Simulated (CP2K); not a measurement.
# Inner-shell spectrum of piperidine, part 2 of 2

Wanted: line positions and strengths at the N K edge of piperidine.

CP2K 2026.2; core excitations of piperidine by linear-response TDDFT with core-valence separation.

So far. Step 4 (GW2X correction, N K edge): Against PBEh(45%) in aug-cc-pVDZ, the leading line moves by +5.08 eV, to 402.70 eV. Step 5 (Another functional, N K edge): Against PBEh(45%) in aug-cc-pVDZ, the leading line moves by +5.52 eV, to 403.14 eV; the strength of N4's goes from 0.0120 to 0.0211. The next line of N4 over the strength cut lies 1.88 eV higher, against 1.48.

### 6. GW2X on another functional, N K edge

Level of this step: core excitations by linear-response TDDFT with core-valence separation, all-electron GAPW, PBEh(60%), GW2X correction of the core level (CP2K).

Changed: functional from PBEh(45%) to PBEh(60%) and GW2X switched on. The orbitals of the earlier run with this functional and basis are copied in, so most of the SCF is skipped.

Contents of run.inp:

```
&GLOBAL
  PROJECT mol
  RUN_TYPE ENERGY
  PRINT_LEVEL LOW
  PREFERRED_DIAG_LIBRARY SCALAPACK
&END GLOBAL
&FORCE_EVAL
  &DFT
    BASIS_SET_FILE_NAME EMSL_BASIS_SETS
    POTENTIAL_FILE_NAME POTENTIAL
    AUTO_BASIS RI_XAS MEDIUM
    CHARGE 0
    &MGRID
      CUTOFF 300
      REL_CUTOFF 50
      NGRIDS 5
    &END MGRID
    &QS
      METHOD GAPW
    &END QS
    &POISSON
      PERIODIC NONE
      PSOLVER WAVELET
    &END POISSON
    &SCF
      SCF_GUESS RESTART
      EPS_SCF 1.0E-07
      MAX_SCF 60
    &END SCF
    &XC
      &XC_FUNCTIONAL
        &HYB_GGA_XC_PBEH
          _BETA 0.60
        &END HYB_GGA_XC_PBEH
      &END XC_FUNCTIONAL
      &HF
        FRACTION 0.6
        &MEMORY
          MAX_MEMORY 6000
        &END MEMORY
      &END HF
    &END XC
    &XAS_TDP
      &DONOR_STATES
        DEFINE_EXCITED BY_INDEX
        ATOM_LIST 4
        STATE_TYPES 1s
        N_SEARCH 6
        LOCALIZE
      &END DONOR_STATES
      TAMM_DANCOFF T
      N_EXCITED 30
      GRID N 150 200
      &KERNEL
        RI_REGION 3
        &XC_FUNCTIONAL
          &HYB_GGA_XC_PBEH
            _BETA 0.60
          &END HYB_GGA_XC_PBEH
        &END XC_FUNCTIONAL
        &EXACT_EXCHANGE
          FRACTION 0.6
        &END EXACT_EXCHANGE
      &END KERNEL
      &GW2X
      &END GW2X
    &END XAS_TDP
    &LOCALIZE
    &END LOCALIZE
  &END DFT
  &SUBSYS
    &CELL
      ABC 13 13 13
      PERIODIC NONE
    &END CELL
    &TOPOLOGY
      &CENTER_COORDINATES
      &END CENTER_COORDINATES
    &END TOPOLOGY
    &COORD
      C     0.267795   -1.163185    0.568747
      C    -1.153759   -0.894380    0.033081
      C    -1.290758    0.571399   -0.460341
      N    -0.357934    1.504376    0.183519
      C     1.048678    1.147291   -0.093900
      C     1.300043   -0.376506   -0.245307
      H     0.334121   -0.854880    1.625070
      H     0.487072   -2.239747    0.553578
      H    -1.379938   -1.583974   -0.795619
      H    -1.893941   -1.102456    0.820151
      H    -1.098813    0.624934   -1.543496
      H    -2.315990    0.938562   -0.312163
      H    -0.518230    1.496365    1.192099
      H     1.658956    1.554753    0.724670
      H     1.367158    1.668620   -1.011851
      H     1.220061   -0.668980   -1.304273
      H     2.325480   -0.622193    0.066036
    &END COORD
    &KIND C
      BASIS_SET aug-cc-pVDZ
      POTENTIAL ALL
    &END KIND
    &KIND N
      BASIS_SET aug-cc-pVDZ
      POTENTIAL ALL
    &END KIND
    &KIND H
      BASIS_SET aug-cc-pVDZ
      POTENTIAL ALL
    &END KIND
  &END SUBSYS
&END FORCE_EVAL
```

On the command line:

```console
$ OMP_NUM_THREADS=2 cp2k.psmp -i run.inp -o run.out
```

Numbers of over 12 decimals in the logs are rounded to 6 here.

Output:

```text
 [... SCF ...]
 Total energy:                                              -251.695656
 [...]
  # Start of calculations for donor state of type 1s for atom   4 of kind N
    The following localized MO(s) have been associated with the donor state(s)
    based on the overlap with the components of a minimal STO basis:
                                             Spin   MO index     overlap(sum)
                                                1          1          0.99541
[...]
4                        0.000010
      Final GW2X shift for this donor MO (eV):  -1.282532
    Calculations done:
    First singlet XAS excitation energy (eV):                401.857899
    Ionization potentials for XPS (GW2X):                    405.046332
  !===========================================================================!
  !     End of TDDFPT driven X-rays absorption spectroscopy calculations      !
  !===========================================================================!
 ENERGY| Total FORCE_EVAL ( QS ) energy [hartree]           -250.200200
```

Run time: 41 s. Hardware: 2 threads of Intel Xeon 6975P-C (Granite Rapids), shared host; peak memory 3 GiB.

The closing ENERGY line (-250.200 Ha) differs from the SCF total energy (-251.696 Ha); it is printed after the GW2X step and isn't used here.

Against PBEh(45%) in aug-cc-pVDZ, the leading line moves by +4.24 eV, to 401.86 eV. The next line of N4 over the strength cut lies 1.88 eV higher, against 1.48.

```tsv
atom	GW2X shift (eV)	core ionisation energy (eV)	leading line (eV)	term value (eV)
N4	-1.28	405.05	401.86	3.19
```

### 7. Another basis, N K edge

Changed: basis from aug-cc-pVDZ to 6-311G**.

Contents of run.inp:

```
&GLOBAL
  PROJECT mol
  RUN_TYPE ENERGY
  PRINT_LEVEL LOW
  PREFERRED_DIAG_LIBRARY SCALAPACK
&END GLOBAL
&FORCE_EVAL
  &DFT
    BASIS_SET_FILE_NAME EMSL_BASIS_SETS
    POTENTIAL_FILE_NAME POTENTIAL
    AUTO_BASIS RI_XAS MEDIUM
    CHARGE 0
    &MGRID
      CUTOFF 300
      REL_CUTOFF 50
      NGRIDS 5
    &END MGRID
    &QS
      METHOD GAPW
    &END QS
    &POISSON
      PERIODIC NONE
      PSOLVER WAVELET
    &END POISSON
    &SCF
      SCF_GUESS ATOMIC
      EPS_SCF 1.0E-07
      MAX_SCF 60
    &END SCF
    &XC
      &XC_FUNCTIONAL
        &HYB_GGA_XC_PBEH
          _BETA 0.45
        &END HYB_GGA_XC_PBEH
      &END XC_FUNCTIONAL
      &HF
        FRACTION 0.45
        &MEMORY
          MAX_MEMORY 6000
        &END MEMORY
      &END HF
    &END XC
    &XAS_TDP
      &DONOR_STATES
        DEFINE_EXCITED BY_INDEX
        ATOM_LIST 4
        STATE_TYPES 1s
        N_SEARCH 6
        LOCALIZE
      &END DONOR_STATES
      TAMM_DANCOFF T
      N_EXCITED 30
      GRID N 150 200
      &KERNEL
        RI_REGION 3
        &XC_FUNCTIONAL
          &HYB_GGA_XC_PBEH
            _BETA 0.45
          &END HYB_GGA_XC_PBEH
        &END XC_FUNCTIONAL
        &EXACT_EXCHANGE
          FRACTION 0.45
        &END EXACT_EXCHANGE
      &END KERNEL
    &END XAS_TDP
    &LOCALIZE
    &END LOCALIZE
  &END DFT
  &SUBSYS
    &CELL
      ABC 13 13 13
      PERIODIC NONE
    &END CELL
    &TOPOLOGY
      &CENTER_COORDINATES
      &END CENTER_COORDINATES
    &END TOPOLOGY
    &COORD
      C     0.267795   -1.163185    0.568747
      C    -1.153759   -0.894380    0.033081
      C    -1.290758    0.571399   -0.460341
      N    -0.357934    1.504376    0.183519
      C     1.048678    1.147291   -0.093900
      C     1.300043   -0.376506   -0.245307
      H     0.334121   -0.854880    1.625070
      H     0.487072   -2.239747    0.553578
      H    -1.379938   -1.583974   -0.795619
      H    -1.893941   -1.102456    0.820151
      H    -1.098813    0.624934   -1.543496
      H    -2.315990    0.938562   -0.312163
      H    -0.518230    1.496365    1.192099
      H     1.658956    1.554753    0.724670
      H     1.367158    1.668620   -1.011851
      H     1.220061   -0.668980   -1.304273
      H     2.325480   -0.622193    0.066036
    &END COORD
    &KIND C
      BASIS_SET 6-311G**
      POTENTIAL ALL
    &END KIND
    &KIND N
      BASIS_SET 6-311G**
      POTENTIAL ALL
    &END KIND
    &KIND H
      BASIS_SET 6-311G**
      POTENTIAL ALL
    &END KIND
  &END SUBSYS
&END FORCE_EVAL
```

Output:

```text
 [... SCF ...]
 Total energy:                                              -251.690578
 [...]
  # Start of calculations for donor state of type 1s for atom   4 of kind N
    The following localized MO(s) have been associated with the donor state(s)
    based on the overlap with the components of a minimal STO basis:
                                             Spin   MO index     overlap(sum)
                                                1          1          0.99878
    The next best overlap for spin 1 is 0.00000 for MO with index    1
    Mulliken population analysis retricted to the associated MO(s) yields:
                                                  Spin  MO index     charge
                                                     1         1      0.999
    Calculations done:
    First singlet XAS excitation energy (eV):                397.607546
  !===========================================================================!
  !     End of TDDFPT driven X-rays absorption spectroscopy calculations      !
  !===========================================================================!
 ENERGY| Total FORCE_EVAL ( QS ) energy [hartree]           -251.690578
```

Run time: 62 s. Hardware: 2 threads; peak memory 1.6 GiB.

Against PBEh(45%) in aug-cc-pVDZ, the leading line moves by -0.01 eV, to 397.61 eV; the strength of N4's goes from 0.0120 to 0.0190. The next line of N4 over the strength cut lies 1.74 eV higher, against 1.48.

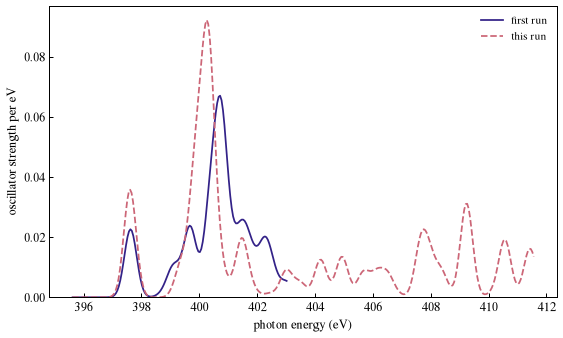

This run beside the first.

### 8. Full TDDFT, N K edge

Changed: the Tamm–Dancoff approximation dropped. The orbitals of the earlier run with this functional and basis are copied in, so most of the SCF is skipped.

Contents of run.inp:

```
&GLOBAL
  PROJECT mol
  RUN_TYPE ENERGY
  PRINT_LEVEL LOW
  PREFERRED_DIAG_LIBRARY SCALAPACK
&END GLOBAL
&FORCE_EVAL
  &DFT
    BASIS_SET_FILE_NAME EMSL_BASIS_SETS
    POTENTIAL_FILE_NAME POTENTIAL
    AUTO_BASIS RI_XAS MEDIUM
    CHARGE 0
    &MGRID
      CUTOFF 300
      REL_CUTOFF 50
      NGRIDS 5
    &END MGRID
    &QS
      METHOD GAPW
    &END QS
    &POISSON
      PERIODIC NONE
      PSOLVER WAVELET
    &END POISSON
    &SCF
      SCF_GUESS RESTART
      EPS_SCF 1.0E-07
      MAX_SCF 60
    &END SCF
    &XC
      &XC_FUNCTIONAL
        &HYB_GGA_XC_PBEH
          _BETA 0.45
        &END HYB_GGA_XC_PBEH
      &END XC_FUNCTIONAL
      &HF
        FRACTION 0.45
        &MEMORY
          MAX_MEMORY 6000
        &END MEMORY
      &END HF
    &END XC
    &XAS_TDP
      &DONOR_STATES
        DEFINE_EXCITED BY_INDEX
        ATOM_LIST 4
        STATE_TYPES 1s
        N_SEARCH 6
        LOCALIZE
      &END DONOR_STATES
      TAMM_DANCOFF F
      N_EXCITED 30
      GRID N 150 200
      &KERNEL
        RI_REGION 3
        &XC_FUNCTIONAL
          &HYB_GGA_XC_PBEH
            _BETA 0.45
          &END HYB_GGA_XC_PBEH
        &END XC_FUNCTIONAL
        &EXACT_EXCHANGE
          FRACTION 0.45
        &END EXACT_EXCHANGE
      &END KERNEL
    &END XAS_TDP
    &LOCALIZE
    &END LOCALIZE
  &END DFT
  &SUBSYS
    &CELL
      ABC 13 13 13
      PERIODIC NONE
    &END CELL
    &TOPOLOGY
      &CENTER_COORDINATES
      &END CENTER_COORDINATES
    &END TOPOLOGY
    &COORD
      C     0.267795   -1.163185    0.568747
      C    -1.153759   -0.894380    0.033081
      C    -1.290758    0.571399   -0.460341
      N    -0.357934    1.504376    0.183519
      C     1.048678    1.147291   -0.093900
      C     1.300043   -0.376506   -0.245307
      H     0.334121   -0.854880    1.625070
      H     0.487072   -2.239747    0.553578
      H    -1.379938   -1.583974   -0.795619
      H    -1.893941   -1.102456    0.820151
      H    -1.098813    0.624934   -1.543496
      H    -2.315990    0.938562   -0.312163
      H    -0.518230    1.496365    1.192099
      H     1.658956    1.554753    0.724670
      H     1.367158    1.668620   -1.011851
      H     1.220061   -0.668980   -1.304273
      H     2.325480   -0.622193    0.066036
    &END COORD
    &KIND C
      BASIS_SET aug-cc-pVDZ
      POTENTIAL ALL
    &END KIND
    &KIND N
      BASIS_SET aug-cc-pVDZ
      POTENTIAL ALL
    &END KIND
    &KIND H
      BASIS_SET aug-cc-pVDZ
      POTENTIAL ALL
    &END KIND
  &END SUBSYS
&END FORCE_EVAL
```

Output:

```text
 [... SCF ...]
 Total energy:                                              -251.662333
 [...]
  # Start of calculations for donor state of type 1s for atom   4 of kind N
    The following localized MO(s) have been associated with the donor state(s)
    based on the overlap with the components of a minimal STO basis:
                                             Spin   MO index     overlap(sum)
                                                1          1          0.99459
    The next best overlap for spin 1 is 0.00000 for MO with index    1
    Mulliken population analysis retricted to the associated MO(s) yields:
                                                  Spin  MO index     charge
                                                     1         1      0.995
    Calculations done:
    First singlet XAS excitation energy (eV):                397.623287
  !===========================================================================!
  !     End of TDDFPT driven X-rays absorption spectroscopy calculations      !
  !===========================================================================!
 ENERGY| Total FORCE_EVAL ( QS ) energy [hartree]           -251.662333
```

Run time: 34 s. Hardware: 2 threads; peak memory 2.8 GiB; 61 s of CPU time.

Against PBEh(45%) in aug-cc-pVDZ, the leading lines stay where they were.

### 9. Scalar relativity, N K edge

Changed: relativity from none to ZORA.

Contents of run.inp:

```
&GLOBAL
  PROJECT mol
  RUN_TYPE ENERGY
  PRINT_LEVEL LOW
  PREFERRED_DIAG_LIBRARY SCALAPACK
&END GLOBAL
&FORCE_EVAL
  &DFT
    BASIS_SET_FILE_NAME EMSL_BASIS_SETS
    POTENTIAL_FILE_NAME POTENTIAL
    AUTO_BASIS RI_XAS MEDIUM
    CHARGE 0
    &MGRID
      CUTOFF 300
      REL_CUTOFF 50
      NGRIDS 5
    &END MGRID
    &QS
      METHOD GAPW
    &END QS
    &POISSON
      PERIODIC NONE
      PSOLVER WAVELET
    &END POISSON
    &SCF
      SCF_GUESS ATOMIC
      EPS_SCF 1.0E-07
      MAX_SCF 60
    &END SCF
    &RELATIVISTIC
      METHOD ZORA
      ZORA_TYPE MP
      TRANSFORMATION ATOM
    &END RELATIVISTIC
    &XC
      &XC_FUNCTIONAL
        &HYB_GGA_XC_PBEH
          _BETA 0.45
        &END HYB_GGA_XC_PBEH
      &END XC_FUNCTIONAL
      &HF
        FRACTION 0.45
        &MEMORY
          MAX_MEMORY 6000
        &END MEMORY
      &END HF
    &END XC
    &XAS_TDP
      &DONOR_STATES
        DEFINE_EXCITED BY_INDEX
        ATOM_LIST 4
        STATE_TYPES 1s
        N_SEARCH 6
        LOCALIZE
      &END DONOR_STATES
      TAMM_DANCOFF T
      N_EXCITED 30
      GRID N 150 200
      &KERNEL
        RI_REGION 3
        &XC_FUNCTIONAL
          &HYB_GGA_XC_PBEH
            _BETA 0.45
          &END HYB_GGA_XC_PBEH
        &END XC_FUNCTIONAL
        &EXACT_EXCHANGE
          FRACTION 0.45
        &END EXACT_EXCHANGE
      &END KERNEL
    &END XAS_TDP
    &LOCALIZE
    &END LOCALIZE
  &END DFT
  &SUBSYS
    &CELL
      ABC 13 13 13
      PERIODIC NONE
    &END CELL
    &TOPOLOGY
      &CENTER_COORDINATES
      &END CENTER_COORDINATES
    &END TOPOLOGY
    &COORD
      C     0.267795   -1.163185    0.568747
      C    -1.153759   -0.894380    0.033081
      C    -1.290758    0.571399   -0.460341
      N    -0.357934    1.504376    0.183519
      C     1.048678    1.147291   -0.093900
      C     1.300043   -0.376506   -0.245307
      H     0.334121   -0.854880    1.625070
      H     0.487072   -2.239747    0.553578
      H    -1.379938   -1.583974   -0.795619
      H    -1.893941   -1.102456    0.820151
      H    -1.098813    0.624934   -1.543496
      H    -2.315990    0.938562   -0.312163
      H    -0.518230    1.496365    1.192099
      H     1.658956    1.554753    0.724670
      H     1.367158    1.668620   -1.011851
      H     1.220061   -0.668980   -1.304273
      H     2.325480   -0.622193    0.066036
    &END COORD
    &KIND C
      BASIS_SET aug-cc-pVDZ
      POTENTIAL ALL
    &END KIND
    &KIND N
      BASIS_SET aug-cc-pVDZ
      POTENTIAL ALL
    &END KIND
    &KIND H
      BASIS_SET aug-cc-pVDZ
      POTENTIAL ALL
    &END KIND
  &END SUBSYS
&END FORCE_EVAL
```

Output:

```text
 [... SCF ...]
 Total energy:                                              -251.807267
 [...]
  # Start of calculations for donor state of type 1s for atom   4 of kind N
    The following localized MO(s) have been associated with the donor state(s)
    based on the overlap with the components of a minimal STO basis:
                                             Spin   MO index     overlap(sum)
                                                1          1          0.99121
    The next best overlap for spin 1 is 0.00000 for MO with index    1
    Mulliken population analysis retricted to the associated MO(s) yields:
                                                  Spin  MO index     charge
                                                     1         1      0.991
    Calculations done:
    First singlet XAS excitation energy (eV):                398.179657
  !===========================================================================!
  !     End of TDDFPT driven X-rays absorption spectroscopy calculations      !
  !===========================================================================!
 ENERGY| Total FORCE_EVAL ( QS ) energy [hartree]           -251.807267
```

The job ended after 1.7 min (2 threads; peak memory 2.8 GiB; 3 min of CPU time).

Against PBEh(45%) in aug-cc-pVDZ, the leading line moves by +0.56 eV, to 398.18 eV.

### 10. The N K edge level by level

```tsv
level	exact exchange (%)	N4 (eV)
PBEh(45%)	45	397.62
PBEh(60%)	60	403.14
PBEh(45%) + GW2X	45	402.70
PBEh(60%) + GW2X	60	401.86
```

Leading lines.

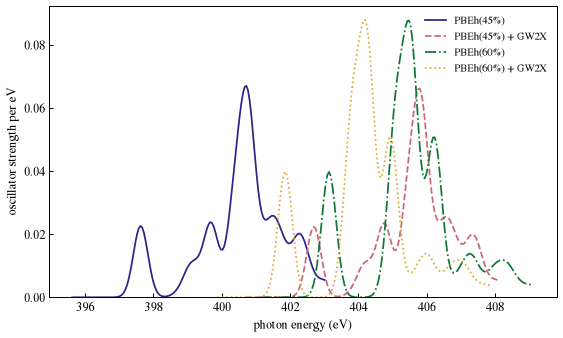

The spectrum at each level.

### 11. What came out

```
N 1s ionisation energy, PBEh(45%) + GW2X  : N4 404.94 eV
N K edge, leading lines, PBEh(45%) + GW2X : N4 402.70 eV
```

What this shows: ZORA raises the N K line by 0.56 eV in this basis. With GW2X the ionisation energy of N4 follows the functional less (404.94 and 405.05 eV) than the term value does (2.24 and 3.19 eV). At the N K edge the leading line of N4 moves from 397.6 eV (PBEh(45%)) to 403.1 eV (PBEh(60%)); with GW2X it lies at 402.7 eV (PBEh(45%)) and 401.9 eV (PBEh(60%)). Lines are vertical, at one geometry, with no vibrational structure. GW2X ionisation energies and lines can be off by 1 to 2 eV either way, and a good line position may hide errors that cancel. These values hold no scalar relativity, about 0.2 eV for N 1s. Rydberg lines, and the discretised continuum above threshold, depend on the basis and the box.

[Banner, clock and machine lines of the logs are left out without a mark of their own.]

[Logs are printed without paths, hosts, clocks, repeated set-up lines and the standing remarks that a program may print on its own settings, such as how far it seeks lower states.]

[Hosts, paths, dates, database ids (printed as entryN), source tags and the programs' standing remarks are cut or masked in the printed files.]
